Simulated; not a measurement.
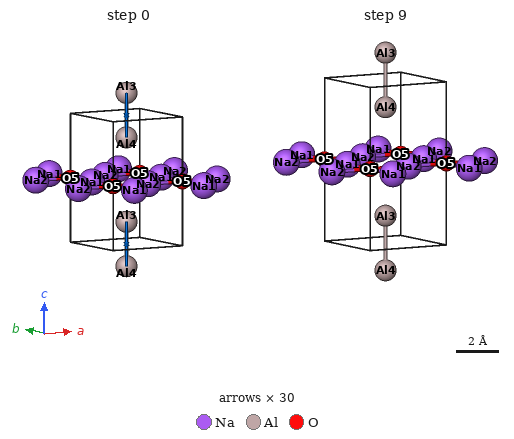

The structure of solid Na$_{2}$Al$_{2}$O (a generated structure, set up in Cmmm) (coarse preliminary run) before (left) and after (right) a relaxation, at one scale. The blue arrows give the displacements (the part carried along by the change of the cell is left out), magnified 30 times.

A ball-and-stick model of the cell of the calculation, seen from a free direction.

Theory: DFT PBE, scalar-relativistic, plane waves, PAW.

The input:
```yaml
crystal:
  lattice:
    - [2.62400046, -2.80051039, 0.0]
    - [2.62400046, 2.80051039, 0.0]
    - [0.0, 0.0, 6.29623097]
  atoms:
    - { symbol: Na, position: [0.0, 0.5, 0.5] }
    - { symbol: Na, position: [0.5, 0.0, 0.5] }
    - { symbol: Al, position: [0.5, 0.5, 0.17260174] }
    - { symbol: Al, position: [0.5, 0.5, 0.82739826] }
    - { symbol: O, position: [0.0, 0.0, 0.5] }
basis:
  ecutwfc: 420
kpoints:
  mp_grid: { grid: [4, 4, 4] }
hamiltonian:
  xc: pbe
scf:
  occupations: { method: gaussian, width: 0.1 }
  lower_state_search: "off"
output:
  forces: true
  stress: true
  eigenvalues: true
relax:
  adjacent_minimum: "off"
  f_tol: 0.04
  max_steps: 70
  cell: { stress_tol: 0.4 }
```

Run as
```bash
dft run input.yaml --threads 1 --pin off --max-ram 2560MiB --backend cpu --events-out ev --progress --plain --runs-dir out
```

**Describe what moved and what it gained.**

The largest moves relative to the cell, 0.042 Å, are those of Al3 and Al4. Al3 goes along −c. Na and O stay in place. The drawn cell changes as follows: a = b 3.838 → 4.292 Å (+11.8 %), c 6.296 → 7.971 Å (+26.6 %), γ 93.7° → 90.5°; the volume changes by +58.6 %. Among the contacts that change: Na1–Al3 2.816 → 3.411 Å, Al3–Al4 2.173 → 2.668 Å, Na1–Na2 2.624 → 3.020 Å, Na1–Na2 (another image) 2.801 → 3.049 Å. Bond angles that change, for instance: Na1–O5–Na2 93.7° → 90.5°, Na1–O5–Na2 86.3° → 89.5°. The space group, which depends on the tolerance, stays Cmmm (No. 65). Over 7 accepted moves (9 points after the start) the energy falls by 510 meV per atom. Largest force component: 2.5 eV/Å at the start, 0.034 eV/Å at the end. Pressure: 22.18 GPa at the start and 0.03 GPa at the end. At 2 points the geometry stayed and the basis and grid were re-selected for the new cell (energy shift of 43.2 meV per atom at most each time). The run took 34 s on 1 thread of Arm Neoverse V1, with other jobs on the host, peak memory 0.38 GiB.

Limits of the set-up: the k-point mesh may be coarse for a cell with partly filled bands.
